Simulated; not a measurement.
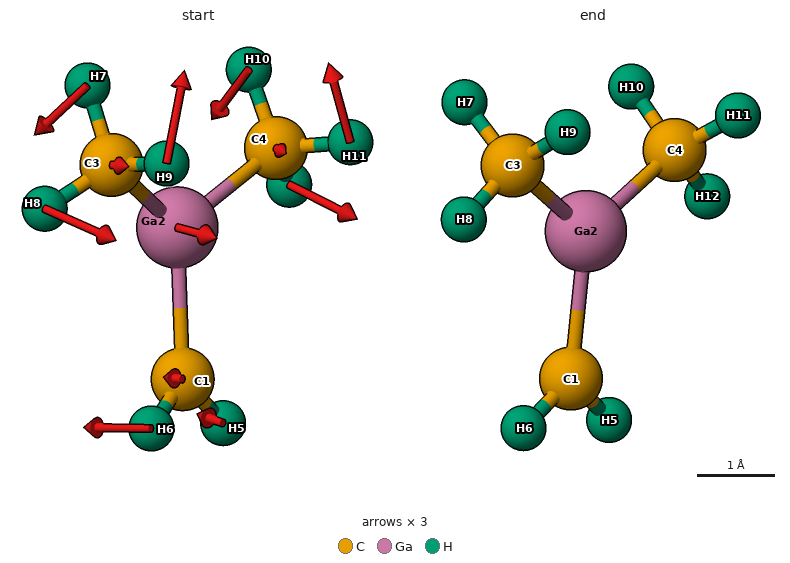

The structure of C3H8Ga (multiplicity 2) before (left) and after (right) a relaxation, at one scale. The red arrows give the displacements, 3 times their true length.

A ball-and-stick model, seen from a free direction.

It is one of the separated products of a reaction.

These are results of UKS PBE0-D4/def2-TZVP, not measurements.

Input
```yaml
crystal:
  periodic: [false, false, false]
  atoms:
    - {symbol: C, position_ang: [-0.849045, -1.759060, 1.413932]}
    - {symbol: Ga, position_ang: [-0.659511, -0.002823, 0.535582]}
    - {symbol: C, position_ang: [-1.496812, 0.186585, -1.255919]}
    - {symbol: C, position_ang: [-0.283465, 1.588528, 1.648130]}
    - {symbol: H, position_ang: [-0.526160, -1.968771, 2.433482]}
    - {symbol: H, position_ang: [-1.370081, -2.605710, 0.967009]}
    - {symbol: H, position_ang: [-1.083708, 1.024574, -1.823588]}
    - {symbol: H, position_ang: [-1.398057, -0.720137, -1.859128]}
    - {symbol: H, position_ang: [-2.567912, 0.378027, -1.139990]}
    - {symbol: H, position_ang: [0.152723, 2.397676, 1.056592]}
    - {symbol: H, position_ang: [-1.205359, 1.973064, 2.093783]}
    - {symbol: H, position_ang: [0.404291, 1.351661, 2.463008]}
basis:
  gaussian: {orbitals: def2-TZVP}
magnetization: {spin_polarized: true, initial_magnetization: 1}
hamiltonian: {xc: pbe0, dispersion: d4}
relax: {f_tol: 0.005, max_steps: 200}
```

Command:
```bash
dft run in.yaml --threads 4 --pin off --events-out ev --progress --plain --max-ram 66560MiB --backend cuda --devices 0, --max-vram 37GiB
```

Question: Summarise the run.

Answer: After 29 accepted moves (36 points after the start) the energy has fallen by 0.094 eV. Largest force component: 0.98 eV/Å at the start, 0.0013 eV/Å at the end. The line search rejected the trial steps at points 9, 16, 18, 20, 27, 34, 35 of the run, counted from 0. The forces were under the threshold at step 5 (counted from 0), but the run went on from there. H8 moves most after the best rigid fit: 0.43 Å. By element the largest moves are H 0.43 Å, Ga 0.24 Å, C 0.12 Å. Among the contacts that change: C1–Ga2 1.973 → 1.946 Å, Ga2–C3 1.987 → 1.972 Å, Ga2–C4 1.978 → 1.972 Å. Bond angles that change, for instance: C1–Ga2–C3 116.5° → 119.5°. Among other motions, groups turn about Ga2–C3 by about 25°, Ga2–C4 by about 25°. The run took about 80 s of wall time on a shared GPU.

Hardware used: one NVIDIA H100 GPU, with 4 threads of AMD EPYC 7R13. The host and GPU were shared, and the program was a development build.
